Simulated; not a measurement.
K$_{2}$Cd (I4/mmm, No. 139): the end point of a relaxation with DFT, PAW plane waves, r2scan; the starting structure was generated, so it need not be a known form of this composition.

```cif
data_structure
_symmetry_space_group_name_H-M 'I4/mmm'
_symmetry_Int_Tables_number 139
_cell_length_a 4.3189
_cell_length_b 4.3189
_cell_length_c 16.0273
_cell_angle_alpha 90.000
_cell_angle_beta 90.000
_cell_angle_gamma 90.000
_cell_volume 298.96
loop_
_atom_site_label
_atom_site_type_symbol
_atom_site_symmetry_multiplicity
_atom_site_Wyckoff_symbol
_atom_site_fract_x
_atom_site_fract_y
_atom_site_fract_z
_atom_site_occupancy
Cd1 Cd 2 a 0.00000 0.00000 0.00000 1
K1 K 4 e 0.00000 0.00000 0.36782 1
```

Q: What will a dark-field STEM-like image along [100] show? Simulation: incoherent imaging, intensity Z^1.7 per atom, probe width 1.30 Å, thin sample. The probe carries 25 % of its weight in a tail 2.5 times as wide. Shot noise was added.

A: The columns repeat on a centred rectangular net of 4.32 × 16.03 Å (plane group c2mm). The brightest columns hold 1 Cd per repeat; in falling brightness follow 1 K (about 20 %). Brightness is counted from the darkest point of the image. The closest visible columns (Cd and K) are 3.03 Å apart in projection. Along the beam the structure repeats every 4.32 Å (by the cell; the image doesn't show it).

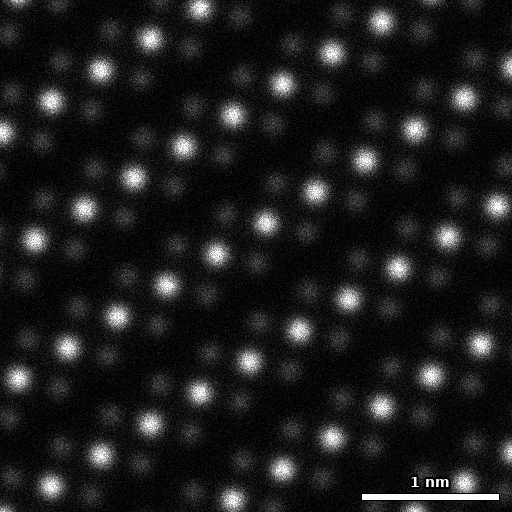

The simulated image.

The run behind this (3 atoms in its input) took 2 min of wall time on 2 threads (processor not recorded). The command was `dft run input.yaml --threads 2 --pin off --max-ram 3584MiB --backend cpu --events-out ev --progress --plain --runs-dir out`. The program was a development build.
